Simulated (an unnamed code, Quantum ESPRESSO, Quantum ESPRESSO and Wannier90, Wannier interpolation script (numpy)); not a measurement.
**Berry curvature and Hall response of free-standing square Co monolayer, spacing 2.5 A**

Wanted: a Wannier model of free-standing square Co monolayer, spacing 2.5 A with spin–orbit coupling, checked against the run, and its Hall response.

Method: PBE, plane waves, spinors with spin–orbit coupling; Wannier interpolation, in Quantum ESPRESSO and Wannier90.

**1. The starting structure**

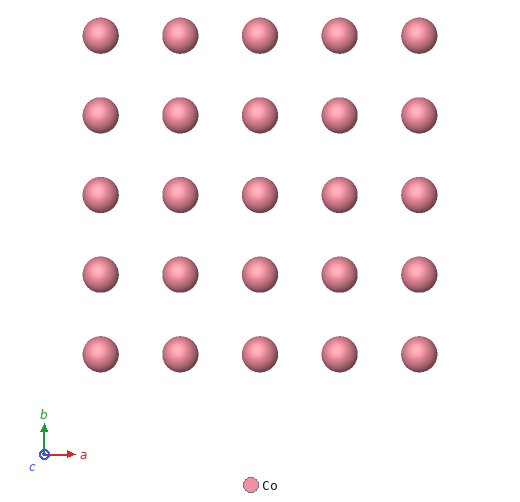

The cell as given, from above (cobalt pink). 4×4×1 cells are drawn. Some periodic images of atoms are drawn too.

The cell holds 1 atom: 1 Co. Cell: a = 2.500 Å, b = 2.500 Å, c = 14.000 Å, α = 90.0°, β = 90.0°, γ = 90.0°. model lattice. Vacuum lies along c.

Structure file:

```cif
data_structure
_symmetry_space_group_name_H-M 'P 1'
_symmetry_Int_Tables_number 1
_cell_length_a 2.5000
_cell_length_b 2.5000
_cell_length_c 14.0000
_cell_angle_alpha 90.000
_cell_angle_beta 90.000
_cell_angle_gamma 90.000
_cell_volume 87.50
loop_
_atom_site_label
_atom_site_type_symbol
_atom_site_fract_x
_atom_site_fract_y
_atom_site_fract_z
_atom_site_occupancy
Co1 Co 0.00000 0.00000 0.50000 1
```

 

**2. Self-consistent run**

Anomalous and spin Hall currents need spin–orbit coupling here, so the states are spinors from the start. The run fixes the density and the energy scale for the windows of the Wannier step. With the coupling on, the direction of the moments lowers the symmetry and decides which components may be finite.

Starting order: parallel moments, majority spin along (0.00, 0.00, 1.00).

Input file scf.in:

```
&control
  calculation = 'scf', prefix = 'w', outdir = './tmp', pseudo_dir = './pseudo'
/
&system
  ibrav = 0, nat = 1, ntyp = 1
  ecutwfc = 98
  occupations = 'smearing', smearing = 'fd', degauss = 0.003675
  nbnd = 29
  noncolin = .true., lspinorb = .true.
  starting_magnetization(1) = 0.176, angle1(1) = 0.0000, angle2(1) = 0.0000
/
&electrons
  conv_thr = 1e-09, mixing_beta = 0.7, mixing_mode = 'plain', electron_maxstep = 100
/
CELL_PARAMETERS angstrom
 2.50000000 0.00000000 0.00000000
 0.00000000 2.50000000 0.00000000
 0.00000000 0.00000000 14.00000000
ATOMIC_SPECIES
 Co 1.0 Co.upf
ATOMIC_POSITIONS crystal
 Co 0.00000000 0.00000000 0.50000000
K_POINTS automatic
 8 8 1 0 0 0
```

Launch:

```console
$ OMP_NUM_THREADS=1 mpirun -n 2 pw.x -nk 2 -in scf.in > scf.out
```

The program printed:

```text
[excerpt: banner, timings and solver notes left out]
Program PWSCF v.7.5 starts
     bravais-lattice index     =            0
     lattice parameter (alat)  =       4.7243  a.u.
     unit-cell volume          =     590.4793 (a.u.)^3
     number of atoms/cell      =            1
     number of atomic types    =            1
     number of electrons       =        17.00
     number of Kohn-Sham states=           29
     kinetic-energy cutoff     =      98.0000  Ry
     charge density cutoff     =     392.0000  Ry
     scf convergence threshold =      1.0E-09
     mixing beta               =       0.7000
     number of iterations used =            8  plain     mixing
     Exchange-correlation= PBE
                           (   1   4   3   4   0   0   0)
     Noncollinear calculation with spin-orbit
     celldm(1)=   4.724315  celldm(2)=   0.000000  celldm(3)=   0.000000
     celldm(4)=   0.000000  celldm(5)=   0.000000  celldm(6)=   0.000000
     crystal axes: (cart. coord. in units of alat)
               a(1) = (   1.000000   0.000000   0.000000 )
               a(2) = (   0.000000   1.000000   0.000000 )
               a(3) = (   0.000000   0.000000   5.600000 )
     reciprocal axes: (cart. coord. in units 2 pi/alat)
               b(1) = (  1.000000  0.000000  0.000000 )
               b(2) = (  0.000000  1.000000  0.000000 )
               b(3) = (  0.000000  0.000000  0.178571 )
     PseudoPot. # 1 for Co read from file:
     ./pseudo/Co.upf
     Pseudo is Norm-conserving + core correction, Zval = 17.0
     Generated using ONCVPSP code by D. R. Hamann
     atomic species   valence    mass     pseudopotential
     Co               17.00     1.00000     Co( 1.00)
     16 Sym. Ops., with inversion, found
   Cartesian axes
     site n.     atom                  positions (alat units)
         1        Co     tau(   1) = (   0.0000000   0.0000000   2.8000000  )
     number of k points=    15  Fermi-Dirac smearing, width (Ry)=  0.0037
                       cart. coord. in units 2pi/alat
        k(    1) = (   0.0000000   0.0000000   0.0000000), wk =   0.0156250
        k(    2) = (   0.0000000   0.1250000   0.0000000), wk =   0.0625000
        k(    3) = (   0.0000000   0.2500000   0.0000000), wk =   0.0625000
        k(    4) = (   0.0000000   0.3750000   0.0000000), wk =   0.0625000
        k(    5) = (   0.0000000  -0.5000000   0.0000000), wk =   0.0312500
        k(    6) = (   0.1250000   0.1250000   0.0000000), wk =   0.0625000
        k(    7) = (   0.1250000   0.2500000   0.0000000), wk =   0.1250000
        k(    8) = (   0.1250000   0.3750000   0.0000000), wk =   0.1250000
[... cut ...]
          k = 0.2500-0.5000 0.0000 (  9676 PWs)   bands (ev):
   -97.6419 -95.5032 -61.8204 -61.5063 -60.3419 -59.0186 -58.5194 -58.1329
    -4.8725  -4.4806  -4.1036  -3.7581  -3.2442  -2.8014  -2.6601  -1.9555
    -1.7612  -1.0843   1.7975   2.1873   2.7647   3.5159   6.4349   6.9021
     8.2281   8.2547   9.8410   9.9465  10.0462
          k = 0.3750 0.3750 0.0000 (  9648 PWs)   bands (ev):
   -97.6386 -95.4997 -61.8313 -61.5056 -60.3573 -59.0289 -58.5177 -58.1507
    -5.2181  -4.2602  -4.1144  -3.9231  -3.2099  -2.6911  -2.3869  -2.1774
    -1.0853  -0.9656   1.1705   1.6209   6.2797   6.4817   6.5760   6.8322
     9.1646   9.1753   9.7064  10.2769  10.5334
          k = 0.3750-0.5000 0.0000 (  9640 PWs)   bands (ev):
   -97.6362 -95.4971 -61.8400 -61.5052 -60.3675 -59.0378 -58.5164 -58.1616
    -5.3758  -4.3385  -4.1229  -3.8660  -3.3393  -2.4731  -2.3770  -2.1873
    -1.0256  -0.6111   3.6812   3.8955   3.9511   4.3143   8.4253   8.9557
     9.8065   9.8571  10.6959  11.0823  11.2361
          k =-0.5000-0.5000 0.0000 (  9660 PWs)   bands (ev):
   -97.6338 -95.4946 -61.8484 -61.5048 -60.3778 -59.0463 -58.5152 -58.1729
    -5.5566  -4.3069  -4.2356  -3.8036  -3.5257  -2.3969  -2.3419  -1.9701
    -0.9370  -0.0725   4.8596   4.9806   5.0024   5.1209   8.9247   9.4334
     9.8710   9.8908  10.2169  10.9645  11.6273
     the Fermi energy is    -1.6597 ev
!    total energy              =    -305.88673441 Ry
     estimated scf accuracy    <          1.7E-10 Ry
     smearing contrib. (-TS)   =      -0.00105009 Ry
     internal energy E=F+TS    =    -305.88568431 Ry
     The total energy is F=E-TS. E is the sum of the following terms:
     one-electron contribution =    -739.14497254 Ry
     hartree contribution      =     368.98863738 Ry
     xc contribution           =     -55.87542695 Ry
     ewald contribution        =     120.14607780 Ry
     total magnetization       =    -0.00    -0.00     2.13 Bohr mag/cell
     absolute magnetization    =     2.28 Bohr mag/cell
     convergence has been achieved in  11 iterations
     XML data file, charge density, pseudopotentials, collected wavefunctions
     Called by init_run:
     Called by electrons:
     Called by c_bands:
     Called by *egterg:
     Called by h_psi:
                                        0.00s GPU  (     368 calls)
     General routines
     Parallel routines
=------------------------------------------------------------------------------=
   JOB DONE.
=------------------------------------------------------------------------------=
=------------------------------------------------------------------------------=
   JOB DONE.
=------------------------------------------------------------------------------=
```

Elapsed: 77 s, on 2 MPI ranks of Arm Neoverse V1, shared host; 2.6 min of CPU time.

Read from the output:

```
Fermi energy           : -1.660 eV
magnetization          : 0, 0, 2.13 μB
absolute magnetization : 2.28 μB
```

Spin moment in the sphere by atom:

```csv
atom,x (μB),y (μB),z (μB),size
Co1,0.00,0.00,2.16,2.16
```

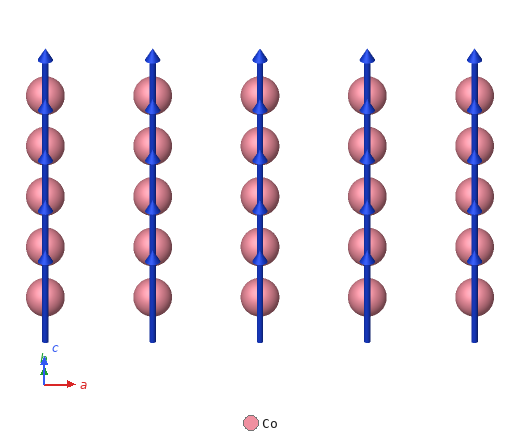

Spin moment in the sphere as arrows, the longest 2.16 μB. 4×4×1 cells are drawn. Some periodic images of atoms are drawn too.

The run ends ferromagnetic, in the typed pattern.

**3. Reference path**

A path that lies mostly off the mesh serves as the test of the interpolation.

Input file bands.in:

```
&control
  calculation = 'bands', prefix = 'w', outdir = './tmp', pseudo_dir = './pseudo', verbosity = 'low'
/
&system
  ibrav = 0, nat = 1, ntyp = 1
  ecutwfc = 98
  occupations = 'smearing', smearing = 'fd', degauss = 0.003675
  nbnd = 29
  noncolin = .true., lspinorb = .true.
  starting_magnetization(1) = 0.176, angle1(1) = 0.0000, angle2(1) = 0.0000
/
&electrons
  conv_thr = 1e-09, mixing_beta = 0.7, mixing_mode = 'plain', electron_maxstep = 100, diago_full_acc = .true.
/
CELL_PARAMETERS angstrom
 2.50000000 0.00000000 0.00000000
 0.00000000 2.50000000 0.00000000
 0.00000000 0.00000000 14.00000000
ATOMIC_SPECIES
 Co 1.0 Co.upf
ATOMIC_POSITIONS crystal
 Co 0.00000000 0.00000000 0.50000000
K_POINTS crystal_b
4
 0.00000000 0.00000000 0.00000000 10
 0.00000000 0.50000000 0.00000000 10
 0.50000000 0.50000000 0.00000000 10
 0.00000000 0.00000000 0.00000000 10
```

Launch:

```console
$ OMP_NUM_THREADS=1 mpirun -n 2 pw.x -nk 2 -in bands.in > bands.out
```

The program printed:

```text
[excerpt: banner, timings and solver notes left out]
[banner, memory and clock lines left out]
     bravais-lattice index     =            0
     lattice parameter (alat)  =       4.7243  a.u.
     unit-cell volume          =     590.4793 (a.u.)^3
     number of atoms/cell      =            1
     number of atomic types    =            1
     number of electrons       =        17.00
     number of Kohn-Sham states=           29
     kinetic-energy cutoff     =      98.0000  Ry
     charge density cutoff     =     392.0000  Ry
     Exchange-correlation= PBE
[...]
-2.1214  -1.4245  -1.1569  -0.7133  -0.4082  -0.2732   2.7101   2.7278
     3.7325   3.8323   4.2539   4.3192   7.2131
          k = 0.0000 0.0000 0.0000 (  9763 PWs)   bands (ev):
   -97.6667 -95.5296 -61.7290 -61.5116 -60.2339 -58.9225 -58.5324 -58.0162
    -6.7585  -6.4464  -5.0134  -4.4964  -3.5147  -3.3053  -3.2090  -3.0569
    -2.1581  -1.1705  -1.0901  -0.9089  -0.8011  -0.2247   2.5951   2.6111
     3.6028   3.7060   4.1389   4.2071   7.0837
     XML data file, pseudopotentials, collected wavefunctions
                                        0.00s GPU  (     869 calls)
                                        0.00s GPU  (     869 calls)
```

The job ended after 97 s (2 MPI ranks).

**4. States on the Wannier mesh**

This interface needs every point of a uniform mesh, without symmetry, and many empty states for the outer window.

Input file nscf.in:

```
&control
  calculation = 'nscf', prefix = 'w', outdir = './tmp', pseudo_dir = './pseudo', verbosity = 'low'
/
&system
  ibrav = 0, nat = 1, ntyp = 1
  ecutwfc = 98
  occupations = 'smearing', smearing = 'fd', degauss = 0.003675
  nbnd = 89
  noncolin = .true., lspinorb = .true.
  starting_magnetization(1) = 0.176, angle1(1) = 0.0000, angle2(1) = 0.0000
  nosym = .true., noinv = .true.
/
&electrons
  conv_thr = 1e-09, mixing_beta = 0.7, mixing_mode = 'plain', electron_maxstep = 100, diago_full_acc = .true.
/
CELL_PARAMETERS angstrom
 2.50000000 0.00000000 0.00000000
 0.00000000 2.50000000 0.00000000
 0.00000000 0.00000000 14.00000000
ATOMIC_SPECIES
 Co 1.0 Co.upf
ATOMIC_POSITIONS crystal
 Co 0.00000000 0.00000000 0.50000000
K_POINTS crystal
36
 0.0000000000 0.0000000000 0.0000000000 0.02777778
 0.0000000000 0.1666666667 0.0000000000 0.02777778
 0.0000000000 0.3333333333 0.0000000000 0.02777778
 ... (the rest of the uniform mesh)
```

Launch:

```console
$ OMP_NUM_THREADS=1 mpirun -n 2 pw.x -nk 2 -in nscf.in > nscf.out
```

The program printed:

```text
[excerpt: banner, timings and solver notes left out]
[banner, memory and clock lines left out]
     bravais-lattice index     =            0
     lattice parameter (alat)  =       4.7243  a.u.
     unit-cell volume          =     590.4793 (a.u.)^3
     number of atoms/cell      =            1
     number of atomic types    =            1
     number of electrons       =        17.00
     number of Kohn-Sham states=           89
     kinetic-energy cutoff     =      98.0000  Ry
     charge density cutoff     =     392.0000  Ry
     Exchange-correlation= PBE
[...]
The potential is recalculated from file :
     ./tmp/w.save/charge-density
     Starting wfcs are   20 randomized atomic wfcs +   69 random wfcs
     Band Structure Calculation
MPI_ABORT was invoked on rank 1 in communicator MPI_COMM_WORLD
  Errorcode: 342
NOTE: invoking MPI_ABORT causes Open MPI to kill all MPI processes.
You may or may not see output from other processes, depending on
exactly when Open MPI kills them.
"abort". This may have caused other processes in the application to be
terminated by signals sent by prterun (as reported here).
"abort". This may have caused other processes in the application to be
terminated by signals sent by prterun (as reported here).
```

Elapsed: 1.7 min, on 2 MPI ranks.

The run ended with an error.

**5. Results**

```
Hall conductivities : none obtained
```

In words: No Hall value is taken from this chain: it ended before the sums over the zone.

[Logs and program files are shortened in this print: banners, set-up blocks, solver, clock and traceback lines can be left out without a mark of their own.]

[Logs are printed without paths, hosts, clocks, repeated set-up lines and the standing remarks that a program may print on its own settings, such as how far it seeks lower states.]

[Hosts, paths, dates, database ids (printed as entryN), source tags and the programs' standing remarks are cut or masked in the printed files.]

[Where a cell is said to come from a database of computed structures, the database is the Materials Project.]

[Lattice constants of own cells that a recipe calls measured were typed without a cited source.]
